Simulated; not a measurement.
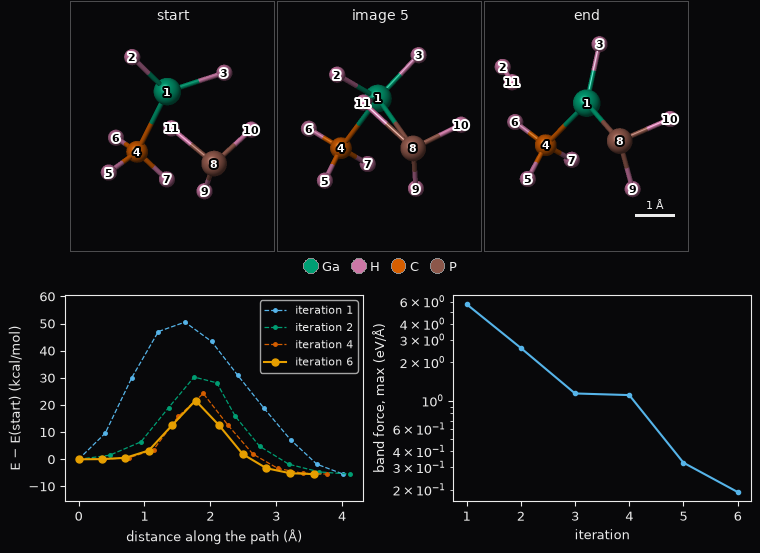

A search for the minimum-energy path of CH8GaP, made up at the start of CH$_{5}$Ga and PH3 by the nudged elastic band. Images are numbered from 0 (start) to 10 (end). The plot follows the band through its iterations. The picture is a ball-and-stick view, seen from a free direction.

Method: RKS PBE0-D4/def2-SVP. Settings: 9 movable images; climbing image; force threshold 0.05 eV/Å; iteration limit 6; starting path through a guess of the saddle point.

Question: Did the band converge, and can the barrier be trusted?

Answer: The result isn't final. The band hadn't converged when the run stopped after 6 iterations. The largest component of the band force went from 5.7 to 0.19 eV/Å. The barrier read from it is provisional: over the last two iterations the highest image moved from 24.3 kcal/mol to 21.7 kcal/mol. The iteration limit was low. The first iteration put the highest image at 50.5 kcal/mol. Forward barrier 21.7 kcal/mol, backward barrier 27.1 kcal/mol, with image 5 at the top; the reaction energy is −5.5 kcal/mol.

Limits of the set-up: the start holds two separate molecules, 2.5 Å apart at their closest, whose relative position is a soft coordinate.

Time and hardware: the PBE0-D4/def2-SVP path search behind this (11 atoms in its input) lasted 2 min of wall time on 2 threads of Arm Neoverse V2, with a peak memory of 0.24 GiB. The command was `dft run input.yaml --threads 2 --pin off --max-ram 3072MiB --backend cpu --events-out ev --progress --plain --runs-dir out`. The host was shared, and the program was a development build.
